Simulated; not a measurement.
# Wannier-function calculation of PbS

The run: Wannier-function calculation of PbS (slab, 4 atoms in the cell). Method and program: DFT, PBE, plane waves, PAW.

The run did not end well. The geometry comes from this level: r2SCAN. It belongs to a series of runs on one base structure; here: no frozen window. Figures and captions count atoms from 1; the log counts them from 0 in places.

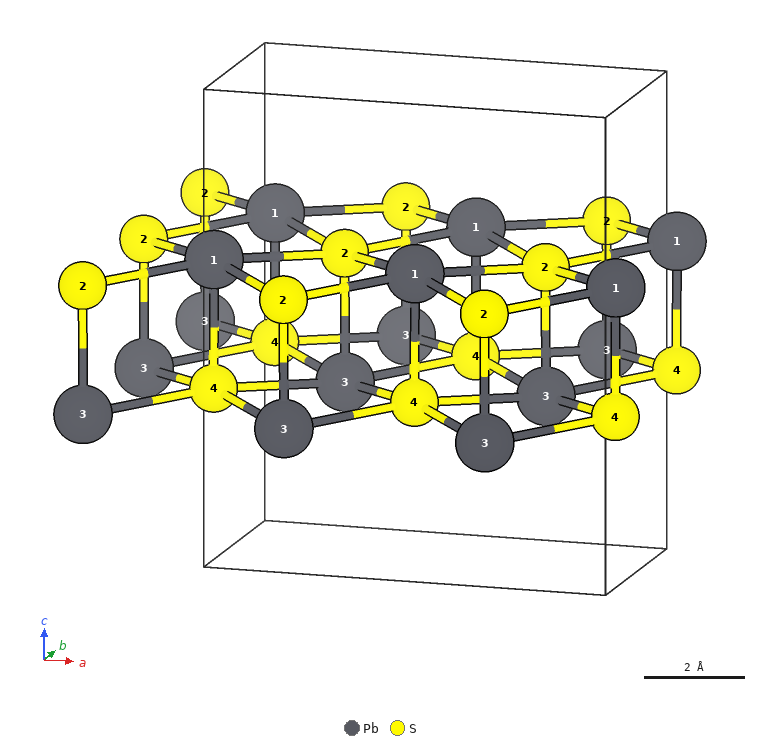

The structure (ball-and-stick view of the 2 × 1 repeat of the cell, with the vacuum cut short, seen slightly off an axis; bonded neighbours outside the cell are drawn too; atoms are numbered from 1 in the order of the input).

### Input
```yaml
crystal:
  lattice:
    - [4.2169524695, 0.0, 0.0]
    - [0.0, 4.2158818246, 0.0]
    - [0.0, 0.0, 28.8670375036]
  atoms:
    - { symbol: Pb, position: [0.0511198776, 0.0, 0.3786676963] }
    - { symbol: S, position: [0.5488801224, 0.5, 0.3716141911] }
    - { symbol: Pb, position: [0.5511198776, 0.5, 0.2795224625] }
    - { symbol: S, position: [0.0488801224, 0.0, 0.2865759677] }
  periodic: [true, true, false]
kpoints:
  mp_grid: { grid: [6, 6, 1] }
  band_path:
    path: [[0, 0, 0], [0.5, 0, 0], [0.5, 0.5, 0], [0, 0.5, 0], [0, 0, 0]]
    npoints: 10
hamiltonian:
  xc: pbe
scf:
  occupations: { method: fixed }
  n_extra_bands: 8
output:
  forces: false
  stress: false
  eigenvalues: true
  wannier:
    kmesh: [4, 4, 1]
    projections: [{ species: Pb, l: s, shell: 6 }, { species: S, l: p, shell: 3 }]
    minimise: true
    write_hr: true
    conv_tol: 1.0e-08
    max_iter: 1000
    disentanglement: { window: [-32.07, 15.17] }
```

Hardware: 4 threads of Arm Neoverse N1, 98 GiB of memory available, shared host.

Launch command:
```bash
dft run input.yaml --threads 4 --pin off --max-ram 5529MiB --backend cpu --events-out ev --progress --plain --runs-dir out
```

### Log
```
scf.n_extra_bands = 8 over 20 filled bands (N_el = 40.0): the run solves 28 bands
Engine: dft, aarch64-unknown-linux-gnu
Pseudopotentials: kind: paw
Pseudopotential: Pb, paw, valence charge 14, recommended cutoff 420 eV (normal), Pb.paw
Pseudopotential: S, paw, valence charge 6, recommended cutoff 420 eV (normal), S.paw
Functional definition: PBE
  parameter kappa = 0.804
  parameter beta = 0.06672455060314922
  exchange = pbe_x(kappa = kappa, mu = beta*pi^2/3)
  correlation = pbe_c(beta = beta)
Crystal: 4 atoms, lattice volume = 513.203 Å³
Basis set: ecut = 420 eV, 9933 PW (Γ)
Bands: 28, of which v1, the nominal top of the filled ones, is band 20 counted from 1 (19 counted from 0)
Symmetry: 4 space group operations
Space group: Pmn21 (ITA 31), of the structure as read, at distance tolerance 8.0e-5 Å
k-points: 16 of 36 (time reversal used)
Non-local potential: Pb, projectors of the file, l = 0: 2, l = 1: 2, l = 2: 2, l = 3: 2
Non-local potential: S, projectors of the file, l = 0: 2, l = 1: 2, l = 2: 2
PAW form: soft (Blöchl's): semilocal exchange-correlation on the pseudo side does not see the compensation charge
PAW one-centre angular grid: Pb, 590 points (default); XC on 64 Gauss nodes
PAW one-centre angular grid: S, 110 points (default); XC on 64 Gauss nodes
Initial density: superposition of atomic densities (neutral atoms: chi_scale 0, normalization atom), corrected by the library's trained network
Initial wavefunctions: pseudopotential atomic-orbital guess
Functional: x = pbe(κ = 0.804, μ = 0.2195149727645171), c = pbe(β = 0.06672455060314922)
SCF iter   1: F=—  HF=-25618.898471 eV  |F-HF|=—  |Δ(HF+E_count)|=         —  Δρ=7.10e-4  dr2=1.53e-2  ethr=1.77e-3  ⟨swp⟩=7.2  Hψ=2354  notcnv=0  defer=92
preconditioner: auto → Resta (q_TF=auto, 1.783 Å⁻¹)  ε∞=1.5  [insulator: Δε(μ)=2.159 eV  Ē_g=14.899 eV  n_scr=52 (ndim 8)  ℏωp=10.4 eV  f_vac=0.753  ε∞_Penn≈1.5  vacuum switching on, ρ_ref=1.6e-2 e/Å³]
SCF iter   2: F=—  HF=-25618.895973 eV  |F-HF|=—  |Δ(HF+E_count)|=   2.50e-3  Δρ=4.88e-4  dr2=2.43e-3  ethr=3.83e-5  ⟨swp⟩=4.8  Hψ=1094  notcnv=0  defer=96
SCF iter   3: F=—  HF=-25618.895696 eV  |F-HF|=—  |Δ(HF+E_count)|=   2.78e-4  Δρ=1.55e-4  dr2=6.09e-4  ethr=6.07e-6  ⟨swp⟩=3.1  Hψ=824  notcnv=0  defer=96
SCF iter   4: F=—  HF=-25618.895722 eV  |F-HF|=—  |Δ(HF+E_count)|=   2.63e-5  Δρ=5.59e-5  dr2=3.02e-5  ethr=1.52e-6  ⟨swp⟩=3.6  Hψ=864  notcnv=0  defer=96
SCF iter   5: F=—  HF=-25618.895644 eV  |F-HF|=—  |Δ(HF+E_count)|=   7.82e-5  Δρ=1.74e-5  dr2=1.38e-6  ethr=7.56e-8  ⟨swp⟩=3.5  Hψ=866  notcnv=0  defer=94
SCF iter   6: F=—  HF=-25618.895645 eV  |F-HF|=—  |Δ(HF+E_count)|=   9.22e-7  Δρ=4.48e-6  dr2=2.12e-7  ethr=3.45e-9  ⟨swp⟩=3.2  Hψ=830  notcnv=0  defer=94
SCF iter   7: F=-25618.895645 eV  HF=-25618.895645 eV  |F-HF|=1.06e-8  |Δ(HF+E_count)|=   2.75e-8  Δρ=1.32e-6  dr2=1.44e-8  ethr=2.50e-10  ⟨swp⟩=19.1  Hψ=3175  notcnv=0
SCF 1 converged in 7 iterations: F = -25618.895645 eV  dr2 = 1.44e-8
  greatest PAW one-centre occupation: 0.982 electrons in one spin orbital (limit 2), on the Pb atom at site 2 (counted from 0), in its partial waves of l = 2
```

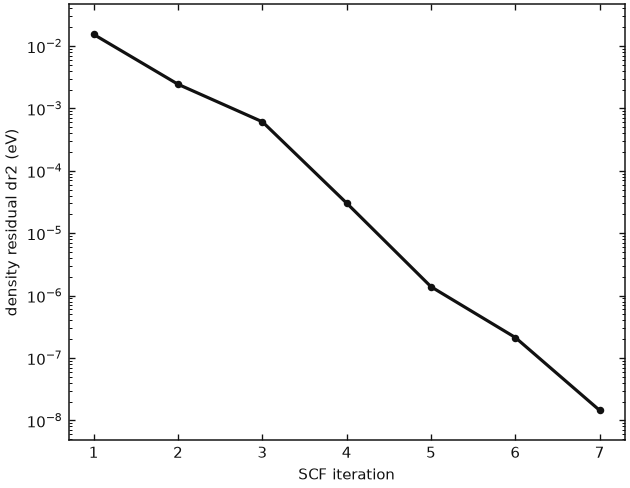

Convergence of the self-consistent field: density residual dr2 against the SCF iteration. The run ended after 7 iterations.

```
NSCF: frozen V_eff on 41 k-points
NSCF: frozen V_eff on 11 k-points
the Wannier pass solved 11 of the 16 points of its mesh, and has the states at the others by symmetry: states obtained by the crystal's operations at points that were solved too leave a residual of 1.76e-13 eV (read by the count's bands and the next), within 1.67e-5 eV
NSCF: frozen V_eff on 11 k-points
the Wannier pass solved 11 of the 16 points of its mesh, and has the states at the others by symmetry: states obtained by the crystal's operations at points that were solved too leave a residual of 1.92e-13 eV (read by the count's bands and the next), within 1.67e-5 eV
NSCF: frozen V_eff on 11 k-points
the Wannier pass solved 11 of the 16 points of its mesh, and has the states at the others by symmetry: states obtained by the crystal's operations at points that were solved too leave a residual of 1.91e-13 eV (read by the count's bands and the next), within 1.67e-5 eV
NSCF: frozen V_eff on 11 k-points
the Wannier pass solved 11 of the 16 points of its mesh, and has the states at the others by symmetry: states obtained by the crystal's operations at points that were solved too leave a residual of 3.26e-13 eV (read by the count's bands and the next), within 1.67e-5 eV
NSCF: frozen V_eff on 11 k-points
```

### What the run reported

| quantity | value |
| --- | --- |
| outcome | stopped at the time limit |
| wall time | 1.7 min (CPU time 6.8 min) |
| peak memory | 1.4 GiB |

### Diagnosis

Settings chosen away from the usual ones: no frozen window. The run was cut off by its time limit, so the output is incomplete.
